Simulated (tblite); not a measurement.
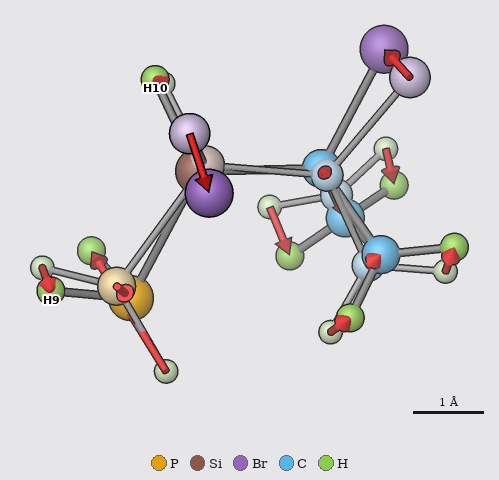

A relaxation of C₃H₇Br₂PSi. The starting structure is drawn faded, the final one solid; red arrows show the displacements, at their true length. The two geometries are superimposed by the best rigid fit.

Style: ball-and-stick. Shown from a free direction.

Computed with tblite, GFN2-xTB geometry optimisation, gas phase. 

Q: Atoms of which element are displaced furthest, and by how much?

A: Hydrogen: up to 2.45 Å, against 0.90 Å for bromine.

Q: Describe the change and its energy.

A: The energy falls by 114.6 kJ/mol in 149 geometry steps. The atom that moves furthest after the best rigid fit is an H atom (2.45 Å). Largest moves by element: H 2.45 Å, Br 0.90 Å, P 0.59 Å, C 0.37 Å, Si 0.15 Å. Among the contacts that change: H–P 1.437 → 1.382 Å, C–Si 1.837 → 1.889 Å, P–Si 2.189 → 2.236 Å, C–C 1.533 → 1.498 Å. Among the angles between lasting bonds that change: H–P–H 115.1° → 92.8°, Si–P–H 114.8° → 94.7°, Si–P–H 114.2° → 94.5°. Among other motions, torsion angles change about C–Si by about 40°.

Time and hardware: the GFN2-xTB geometry optimisation behind this (14 atoms in its input) took 2.8 s of wall time on one thread of Arm Neoverse N1, with a peak memory of 0.18 GiB. The host was shared, so the time is rough.
